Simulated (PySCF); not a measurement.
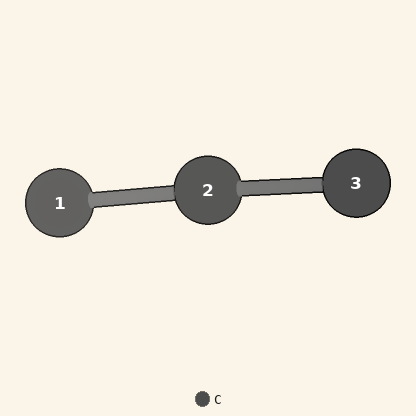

Atoms carry their numbers in the input. The geometry was computed by an optimisation with PBE0-D3(BJ)/def2-SVP. No frequency run is at hand to confirm it as a minimum.

Give the bond lengths.

```
 bond  length (Å)
C1–C2       1.297
C2–C3       1.297
```

Cost: the PBE0-D3(BJ)/def2-SVP geometry optimisation behind this (3 atoms in its input) took 3.7 s on one thread of Intel Xeon Platinum 8259CL, with a peak memory of 0.26 GiB. The host was shared, so the time is rough.
